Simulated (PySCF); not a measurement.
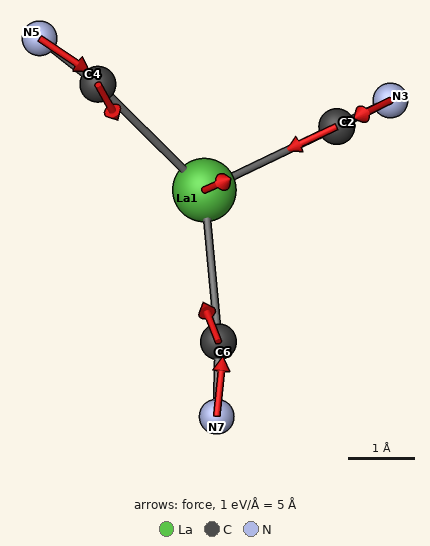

Starting geometry of LaC$_{3}$N$_{3}$ with the computed forces as red arrows. The picture is a ball-and-stick view, seen at a tilt.

The start is a saddle point found before, displaced along its imaginary mode.

Computed with PySCF, RKS PBE0, La def2-SVP with ECP46, C def2-SVP, N def2-SVP; non-relativistic Hamiltonian with scalar-relativistic core potentials; density fitting. Settings: symmetry kept (C3v).

> Is this structure relaxed? If not, where do the atoms go?

It isn't relaxed: the largest force vector, on N atoms, is 0.19 eV/Å. The final displacements follow the starting forces only in part (cosine between the two patterns 0.38). After 12 geometry steps the energy has fallen by 0.65 kcal/mol. Largest force component: 0.19 eV/Å at the start, 0.0042 eV/Å at the end. The forces were under the threshold at step 4 (counted from 0), but the run went on from there. The largest move after the best rigid fit is that of La1, 0.23 Å. Largest moves by element: La 0.23 Å, N 0.16 Å, C 0.09 Å. Among the contacts that change: La1–C2 2.518 → 2.482 Å. Bond angles that change, for instance: La1–C4–N5 168.6° → 174.5°, C2–La1–C4 117.9° → 115.4°. The run took 3.7 min on 2 threads of Intel(R) Xeon(R) Processor @ 2.50GHz (Skylake/Cascade Lake), with other jobs on the host, peak memory 1.3 GiB.
